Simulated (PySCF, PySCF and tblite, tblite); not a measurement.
# C4H8OS: a path driven as ring inversion, and NMR exchange, part 2 of 4

PySCF and tblite. Atoms count from 0. Earlier steps stand in the parts before.

## 12. Saddle search, leg 3

The job: settings as JSON, then the geometry in Å.

```
{"job": {"xc": "GFN2-xTB", "basis": "xTB", "kind": "saddle"}, "charge": 0, "multiplicity": 1}
C      0.923393    -0.712978     0.110625
C     -0.525531    -1.170325    -0.198227
O     -1.399651    -0.192526    -0.707689
C     -1.469139     0.936508     0.082174
S     -0.028330     2.016235    -0.226462
C      1.308140     0.758790    -0.098289
H      1.606914    -1.312322    -0.489916
H      1.119117    -0.955792     1.157578
H     -0.966731    -1.594618     0.716672
H     -0.517754    -1.947929    -0.964572
H     -1.513027     0.700127     1.153946
H     -2.344187     1.513005    -0.216469
H      1.855309     0.871122    -1.035141
H      1.951477     1.090703     0.715770
```

Standard output:

```text
step      E/eV     max force
  0    -542.50208   0.2968
  1    -542.52084   0.1013
  2    -542.54468   0.1977
  3    -542.53038   0.0875
  4    -542.54491   0.0992
  5    -542.56232   0.1128
  6    -542.57657   0.1121
  7    -542.60698   0.1519
  8    -542.62200   0.1301
  9    -542.61414   0.1654
 10    -542.58853   0.2967
 11    -542.61506   0.1086
 12    -542.62099   0.1053
 13    -542.63445   0.1532
 14    -542.64636   0.1980
 15    -542.65576   0.2662
 16    -542.67394   0.1828
 17    -542.69256   0.3253
 18    -542.68344   0.0916
 19    -542.69923   0.0850
 20    -542.71403   0.1017
 21    -542.72191   0.0557
 22    -542.72241   0.0129
 23    -542.72241   0.0062
 24    -542.72242   0.0000
lowest wavenumbers (cm-1): -77.7 233.7 308.9 356.9 429.7 555.2
```

Point group C1; 1 imaginary mode, 78i cm⁻¹, carried by O2, S4, C5, C1. It was not shown to link both ends.

The saddle lies 5.4 kcal/mol below the top of the band, so the search moved to another arrangement of the atoms than the band's.

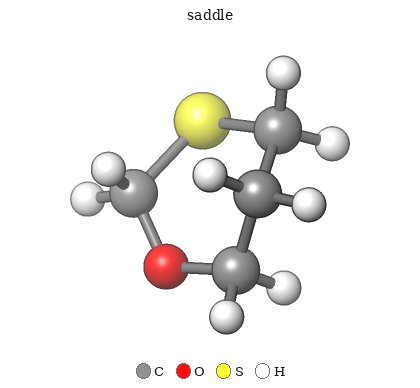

The saddle point.

## 13. Nudged elastic band, leg 7

The job: settings as JSON, then the geometry in Å.

```
{"job": {"xc": "GFN2-xTB", "basis": "xTB", "kind": "neb"}, "charge": 0, "multiplicity": 1}
C      1.024353    -0.467766     0.288520
C     -0.179136    -1.215393    -0.309299
O     -1.210314    -0.344989    -0.738045
C     -1.574391     0.595427     0.199571
S     -0.297008     1.928313     0.363672
C      1.095337     0.938506    -0.282617
H      1.939931    -1.013654     0.056771
H      0.935717    -0.401789     1.375240
H     -0.581764    -1.932905     0.421282
H      0.110097    -1.756857    -1.212396
H     -1.727904     0.160387     1.195862
H     -2.487059     1.080856    -0.145176
H      1.027651     0.927502    -1.371141
H      1.999370     1.458738     0.025806
```

Standard output:

```text
image   E - E0 / eV
  0       0.0000
  1       0.1672
  2       0.3208
  3       0.2099
  4       0.1242
  5       0.1203
  6       0.0768
```

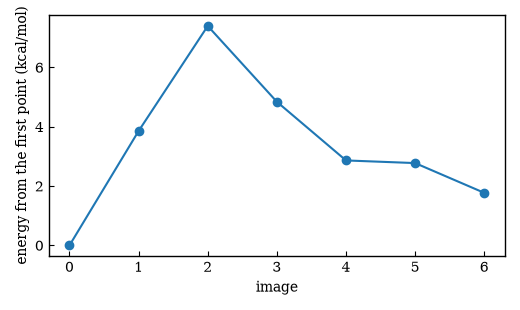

Energy along the band.

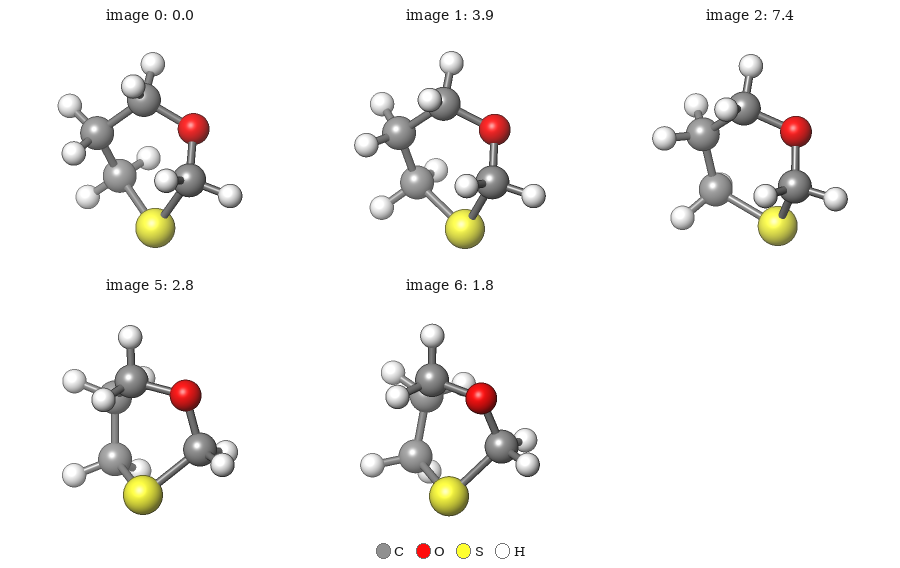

Images along the band, with energies in kcal/mol.

## 14. Saddle search, leg 7

The job: settings as JSON, then the geometry in Å.

```
{"job": {"xc": "GFN2-xTB", "basis": "xTB", "kind": "saddle"}, "charge": 0, "multiplicity": 1}
C      1.070675    -0.511244     0.019817
C     -0.277925    -1.257175    -0.151575
O     -1.352952    -0.510578    -0.665875
C     -1.636755     0.607665     0.092251
S     -0.464279     1.950218    -0.299713
C      1.110022     1.023477    -0.083666
H      1.767142    -0.901394    -0.722617
H      1.460912    -0.787140     1.000946
H     -0.582123    -1.677376     0.820485
H     -0.153890    -2.081458    -0.856688
H     -1.592912     0.403395     1.170970
H     -2.624139     0.975026    -0.186803
H      1.702867     1.323111    -0.946824
H      1.573357     1.443474     0.809292
```

Standard output:

```text
step      E/eV     max force
  0    -542.48927   0.0282
  1    -542.49502   0.0984
  2    -542.49030   0.0235
  3    -542.49465   0.0501
  4    -542.49139   0.0220
  5    -542.49430   0.0264
  6    -542.49751   0.0265
  7    -542.50209   0.0380
  8    -542.50683   0.0412
  9    -542.51172   0.0371
 10    -542.51872   0.0432
 11    -542.52621   0.0358
 12    -542.53663   0.0818
 13    -542.53052   0.0275
 14    -542.53660   0.0370
 15    -542.54282   0.0380
 16    -542.54912   0.0305
 17    -542.55775   0.0511
 18    -542.56626   0.0578
 19    -542.57436   0.0652
 20    -542.58174   0.0703
 21    -542.58846   0.0380
 22    -542.59493   0.0973
 23    -542.59167   0.0201
 24    -542.59534   0.0349
 25    -542.59815   0.0374
 26    -542.60011   0.0206
 27    -542.60091   0.0490
 28    -542.60076   0.0070
 29    -542.60109   0.0204
 30    -542.60112   0.0010
lowest wavenumbers (cm-1): -153.2 98.0 322.4 357.2 420.9 554.2
```

Point group C1; 1 imaginary mode, 153i cm⁻¹, carried by C5, S4, H12, H13. It was not shown to link both ends.

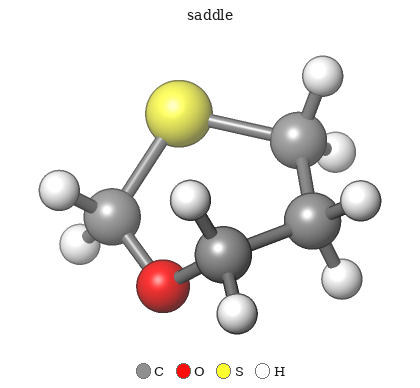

The saddle point.

## 15. Saddle search, leg 7

The job: settings as JSON, then the geometry in Å.

```
{"job": {"xc": "GFN2-xTB", "basis": "xTB", "kind": "saddle"}, "charge": 0, "multiplicity": 1}
C      1.055048    -0.503505     0.079726
C     -0.273580    -1.253979    -0.195093
O     -1.347364    -0.479871    -0.672016
C     -1.629973     0.606858     0.129616
S     -0.457182     1.966042    -0.207712
C      1.116502     1.016914    -0.125979
H      1.832368    -0.944005    -0.543788
H      1.326156    -0.703216     1.118941
H     -0.590152    -1.764845     0.727168
H     -0.123970    -2.009681    -0.968771
H     -1.593128     0.362977     1.199943
H     -2.614614     0.987606    -0.140094
H      1.601884     1.244798    -1.075790
H      1.698004     1.473908     0.673848
```

Standard output:

```text
step      E/eV     max force
  0    -542.50205   0.2974
  1    -542.52081   0.1014
  2    -542.54466   0.1977
  3    -542.53035   0.0877
  4    -542.54488   0.0988
  5    -542.56231   0.1130
  6    -542.57653   0.1127
  7    -542.60631   0.1504
  8    -542.62153   0.1290
  9    -542.61319   0.1657
 10    -542.58655   0.2970
 11    -542.61370   0.1088
 12    -542.61942   0.1055
 13    -542.63280   0.1535
 14    -542.64469   0.1987
 15    -542.65404   0.2672
 16    -542.67245   0.1840
 17    -542.69145   0.3260
 18    -542.68210   0.0923
 19    -542.69828   0.0843
 20    -542.71315   0.1045
 21    -542.72169   0.0556
 22    -542.72240   0.0190
 23    -542.72241   0.0067
 24    -542.72242   0.0010
lowest wavenumbers (cm-1): -77.6 233.8 308.9 356.9 429.7 555.2
```

Point group C1; 1 imaginary mode, 78i cm⁻¹, carried by O2, S4, C5, C1. It was not shown to link both ends.

The saddle lies 5.4 kcal/mol below the top of the band, so the search moved to another arrangement of the atoms than the band's.

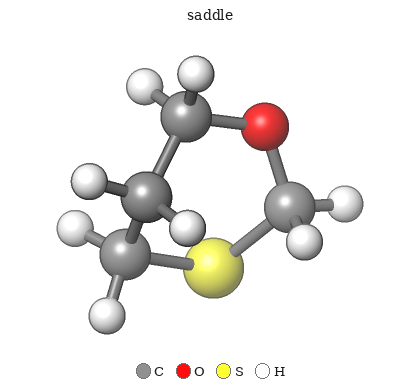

The saddle point.

## 16. DFT refinement, start: PBE0-D3(BJ)/def2-SVP

The job: settings as JSON, then the geometry in Å.

```
{"job": {"xc": "PBE0", "basis": "def2-SVP", "kind": "refine"}, "charge": 0, "multiplicity": 1}
C      0.933140    -0.778672     0.243511
C     -0.499005    -1.141546    -0.155094
O     -1.463120    -0.348703     0.507338
C     -1.402516     0.988426     0.166815
S      0.140650     1.800917     0.731385
C      1.257848     0.655026    -0.145909
H      1.623984    -1.462795    -0.253093
H      1.041036    -0.891473     1.323947
H     -0.727814    -2.170470     0.128743
H     -0.618176    -1.034700    -1.245406
H     -2.223136     1.497822     0.670113
H     -1.464926     1.138194    -0.921097
H      1.132484     0.815256    -1.219089
H      2.268873     0.932245     0.145668
```

Standard output:

```text
step      E/eV     max force
  0    -17141.85543   0.7387
  1    -17141.88467   0.2107
  2    -17141.88631   0.0104
```

It took 22 s on 1 thread of Intel Xeon 6975P-C, shared host; peak memory 0.56 GiB.

The energy fell by 0.031 eV, and the atoms moved 0.03 Å (root mean square).

DFT refinement, saddle of leg 1: PBE0-D3(BJ)/def2-SVP:

The job: settings as JSON, then the geometry in Å.

```
{"job": {"xc": "PBE0", "basis": "def2-SVP", "kind": "refine"}, "charge": 0, "multiplicity": 1}
C      0.947833    -0.832506     0.151245
C     -0.524440    -1.082017    -0.167801
O     -1.327726    -0.273673     0.669966
C     -1.504876     0.999876     0.182214
S      0.045319     1.845975    -0.385015
C      1.384053     0.614537    -0.091926
H      1.565133    -1.503552    -0.446858
H      1.091635    -1.079398     1.204798
H     -0.788201    -2.117032     0.060260
H     -0.744982    -0.877718    -1.223852
H     -1.933232     1.605864     0.982100
H     -2.165459     1.014748    -0.697800
H      1.995225     0.694268    -0.990534
H      1.959718     0.990627     0.753205
```

Standard output:

```text
step      E/eV     max force
  0    -17141.43662   0.7283
  1    -17141.46066   0.1308
  2    -17141.46142   0.0179
  3    -17141.46142   0.0099
```

Run time: 28 s. Hardware: 1 thread of Intel Xeon 6975P-C, shared host; peak memory 0.57 GiB.

The energy fell by 0.025 eV, and the atoms moved 0.02 Å (root mean square).

**DFT refinement, minimum 1: PBE0-D3(BJ)/def2-SVP**

The job: settings as JSON, then the geometry in Å.

```
{"job": {"xc": "PBE0", "basis": "def2-SVP", "kind": "refine"}, "charge": 0, "multiplicity": 1}
C      0.785102    -0.692606     0.336609
C     -0.478853    -1.150219    -0.388541
O     -1.625765    -0.380801    -0.056704
C     -1.374305     0.948939     0.255194
S     -0.087876     1.704405    -0.788987
C      1.293939     0.631913    -0.226376
H      1.558771    -1.452481     0.216649
H      0.569307    -0.602428     1.403326
H     -0.733683    -2.178751    -0.122643
H     -0.313274    -1.096829    -1.474885
H     -1.057886     1.079890     1.299106
H     -2.295366     1.506885     0.081136
H      1.906157     0.471599    -1.113042
H      1.874856     1.185121     0.511942
```

Standard output:

```text
step      E/eV     max force
  0    -17141.60279   0.6767
  1    -17141.62881   0.1648
  2    -17141.62979   0.0723
  3    -17141.63030   0.0280
  4    -17141.63034   0.0047
```

Wall time 35 s (1 thread of Intel Xeon 6975P-C, shared host); peak memory 0.58 GiB.

Relaxing gained 0.028 eV and moved the atoms by 0.03 Å on average (rms).

## 17. DFT refinement, minimum 2: PBE0-D3(BJ)/def2-SVP

The job: settings as JSON, then the geometry in Å.

```
{"job": {"xc": "PBE0", "basis": "def2-SVP", "kind": "refine"}, "charge": 0, "multiplicity": 1}
C      0.892148    -0.666764     0.323236
C     -0.425549    -1.150183    -0.304944
O     -1.239170    -0.086544    -0.764791
C     -1.421856     0.917890     0.159222
S      0.102599     1.953972     0.354000
C      1.272166     0.687969    -0.250384
H      1.678231    -1.394869     0.118510
H      0.790975    -0.573859     1.406880
H     -0.989030    -1.760553     0.416586
H     -0.233046    -1.748237    -1.198053
H     -1.689603     0.533875     1.152368
H     -2.202555     1.581264    -0.212244
H      1.232286     0.681685    -1.340317
H      2.256912     1.009499     0.081168
```

Standard output:

```text
step      E/eV     max force
  0    -17141.63071   0.7204
  1    -17141.66017   0.1175
  2    -17141.66135   0.0865
  3    -17141.66131   0.0787
  4    -17141.66195   0.0149
```

It took 36 s on 1 thread of Intel Xeon 6975P-C, shared host; peak memory 0.59 GiB.

The energy fell by 0.031 eV, and the atoms moved 0.07 Å (root mean square).

**DFT refinement, saddle of leg 3: PBE0-D3(BJ)/def2-SVP**

The job: settings as JSON, then the geometry in Å.

```
{"job": {"xc": "PBE0", "basis": "def2-SVP", "kind": "refine"}, "charge": 0, "multiplicity": 1}
C      1.004826    -0.756454    -0.181104
C     -0.442629    -1.121681     0.140056
O     -1.310006    -0.350737    -0.668564
C     -1.575568     0.891622    -0.142113
S     -0.085815     1.833469     0.436102
C      1.336235     0.711725     0.098419
H      1.158039    -0.964149    -1.241757
H      1.674137    -1.396150     0.395013
H     -0.668322    -0.964058     1.203002
H     -0.632217    -2.166343    -0.115992
H     -2.225848     0.832143     0.743703
H     -2.056104     1.486992    -0.920026
H      1.874269     1.151715    -0.740634
H      1.949001     0.811904     0.993897
```

Standard output:

```text
step      E/eV     max force
  0    -17141.43670   0.7284
  1    -17141.46072   0.1310
  2    -17141.46148   0.0181
  3    -17141.46149   0.0055
```

Run time: 27 s. Hardware: 1 thread of Intel Xeon 6975P-C, shared host; peak memory 0.59 GiB.

The energy fell by 0.025 eV, and the atoms moved 0.02 Å (root mean square).

DFT refinement, minimum 3: PBE0-D3(BJ)/def2-SVP:

The job: settings as JSON, then the geometry in Å.

```
{"job": {"xc": "PBE0", "basis": "def2-SVP", "kind": "refine"}, "charge": 0, "multiplicity": 1}
C      0.843468    -0.611611    -0.372070
C     -0.375419    -1.201734     0.334209
O     -1.585093    -0.522819     0.028817
C     -1.450295     0.834478    -0.232799
S     -0.231109     1.658139     0.839936
C      1.236530     0.732510     0.235825
H      0.619958    -0.504301    -1.435523
H      1.679633    -1.305844    -0.276171
H     -0.213123    -1.173690     1.421908
H     -0.541186    -2.238099     0.030997
H     -2.415316     1.304489    -0.038188
H     -1.149264     1.031135    -1.270978
H      1.761546     1.360676    -0.484212
H      1.865978     0.596923     1.114437
```

Standard output:

```text
step      E/eV     max force
  0    -17141.60263   0.6751
  1    -17141.62837   0.1736
  2    -17141.62951   0.0763
  3    -17141.63005   0.0278
  4    -17141.63008   0.0064
```

Wall time 34 s (1 thread of Intel Xeon 6975P-C, shared host); peak memory 0.59 GiB.

Relaxing gained 0.027 eV and moved the atoms by 0.03 Å on average (rms).

## 18. DFT refinement, minimum 6: PBE0-D3(BJ)/def2-SVP

The job: settings as JSON, then the geometry in Å.

```
{"job": {"xc": "PBE0", "basis": "def2-SVP", "kind": "refine"}, "charge": 0, "multiplicity": 1}
C      1.024353    -0.467766     0.288520
C     -0.179136    -1.215393    -0.309299
O     -1.210314    -0.344989    -0.738045
C     -1.574391     0.595427     0.199571
S     -0.297008     1.928313     0.363672
C      1.095337     0.938506    -0.282617
H      1.939931    -1.013654     0.056771
H      0.935717    -0.401789     1.375240
H     -0.581764    -1.932905     0.421282
H      0.110097    -1.756857    -1.212396
H     -1.727904     0.160387     1.195862
H     -2.487059     1.080856    -0.145176
H      1.027651     0.927502    -1.371141
H      1.999370     1.458738     0.025806
```

Standard output:

```text
step      E/eV     max force
  0    -17141.63062   0.7209
  1    -17141.66010   0.1174
  2    -17141.66138   0.0863
  3    -17141.66128   0.0774
  4    -17141.66193   0.0153
  5    -17141.66201   0.0147
```

It took 42 s on 1 thread of Intel Xeon 6975P-C, shared host; peak memory 0.59 GiB.

Relaxing gained 0.031 eV and moved the atoms by 0.08 Å on average (rms).

DFT refinement, saddle of leg 7: PBE0-D3(BJ)/def2-SVP:

The job: settings as JSON, then the geometry in Å.

```
{"job": {"xc": "PBE0", "basis": "def2-SVP", "kind": "refine"}, "charge": 0, "multiplicity": 1}
C      1.135951    -0.527685    -0.214187
C     -0.193093    -1.190127     0.141443
O     -1.224984    -0.616063    -0.637156
C     -1.731023     0.540901    -0.092653
S     -0.457028     1.773021     0.454696
C      1.159084     0.976437     0.069723
H      1.300204    -0.695055    -1.280302
H      1.940269    -1.014245     0.338471
H     -0.417531    -1.087041     1.211320
H     -0.165968    -2.250436    -0.119002
H     -2.329566     0.343041     0.809383
H     -2.347227     1.024509    -0.852221
H      1.569338     1.522454    -0.779180
H      1.761574     1.200289     0.949664
```

Standard output:

```text
step      E/eV     max force
  0    -17141.43693   0.7282
  1    -17141.46094   0.1321
  2    -17141.46169   0.0184
  3    -17141.46169   0.0094
```

It took 27 s on 1 thread of Intel Xeon 6975P-C, shared host; peak memory 0.59 GiB.

The energy fell by 0.025 eV, and the atoms moved 0.02 Å (root mean square).

**DFT refinement, minimum 7: PBE0-D3(BJ)/def2-SVP**

The job: settings as JSON, then the geometry in Å.

```
{"job": {"xc": "PBE0", "basis": "def2-SVP", "kind": "refine"}, "charge": 0, "multiplicity": 1}
C      0.945510    -0.423011    -0.404598
C     -0.103270    -1.257727     0.327625
O     -1.436011    -0.845922     0.059921
C     -1.595244     0.510488    -0.192449
S     -0.546512     1.566998     0.855919
C      1.065202     0.971404     0.205239
H      0.675541    -0.361038    -1.460817
H      1.910702    -0.927145    -0.336846
H      0.079298    -1.200211     1.410993
H     -0.056772    -2.304781     0.019277
H     -2.631549     0.767335     0.031347
H     -1.370283     0.769533    -1.236128
H      1.427236     1.698169    -0.522403
H      1.732833     0.967394     1.065920
```

Standard output:

```text
step      E/eV     max force
  0    -17141.60264   0.6754
  1    -17141.62843   0.1739
  2    -17141.62940   0.0809
  3    -17141.63004   0.0293
  4    -17141.63008   0.0057
```

Wall time 34 s (1 thread of Intel Xeon 6975P-C, shared host); peak memory 0.59 GiB.

Gain 0.027 eV; displacement 0.03 Å root mean square.

## 19. DFT refinement, end: PBE0-D3(BJ)/def2-SVP

The job: settings as JSON, then the geometry in Å.

```
{"job": {"xc": "PBE0", "basis": "def2-SVP", "kind": "refine"}, "charge": 0, "multiplicity": 1}
C      1.040974    -0.363845    -0.393285
C     -0.054180    -1.240129     0.237124
O     -1.125754    -0.483481     0.770013
C     -1.627918     0.462171    -0.095822
S     -0.481079     1.907820    -0.269933
C      1.028549     1.016270     0.242353
H      0.877874    -0.256984    -1.468046
H      2.012368    -0.837324    -0.244307
H      0.337084    -1.794283     1.092838
H     -0.440815    -1.956765    -0.502818
H     -2.554345     0.849977     0.327027
H     -1.808115     0.060424    -1.101573
H      1.863489     1.627216    -0.093214
H      1.031932     0.950926     1.331098
```

Standard output:

```text
step      E/eV     max force
  0    -17141.63043   0.7211
  1    -17141.65982   0.1210
  2    -17141.66120   0.0831
  3    -17141.66108   0.0756
  4    -17141.66174   0.0151
```

It took 37 s on 1 thread of Intel Xeon 6975P-C, shared host; peak memory 0.59 GiB.

Gain 0.031 eV; displacement 0.07 Å root mean square.

(Part 2 of 4 ends here.)
